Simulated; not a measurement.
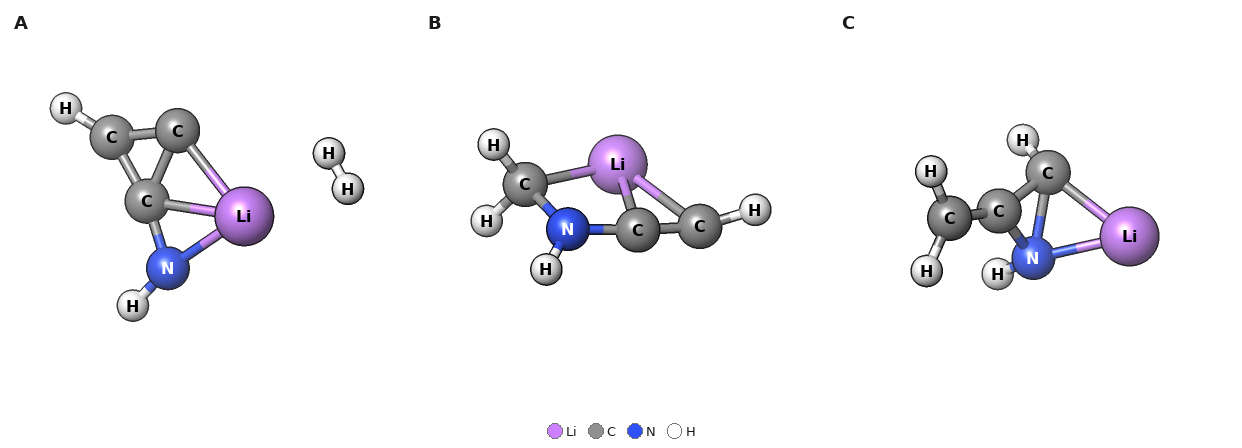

3 stationary structures of one formula. Geometries: PBE0-D4/def2-TZVP. Electronic energies: RHF-CCSD(T) (frozen core)/def2-TZVPP, without zero-point energy. No frequency run is at hand to confirm each as a minimum. Each is one conformer, not always the lowest.

Which is lowest in energy, and by how much?

Answer. C is lowest; B lies 10.8 kcal/mol above it, A lies 15.1 kcal/mol above it.

Cost: 3 timed runs behind this (CCSD(T)/def2-TZVPP; inputs of 9 atoms) needed 75 to 77 s of wall time each, on 2 threads of Arm Neoverse V2. The hosts were shared with other jobs. The program was a development build.
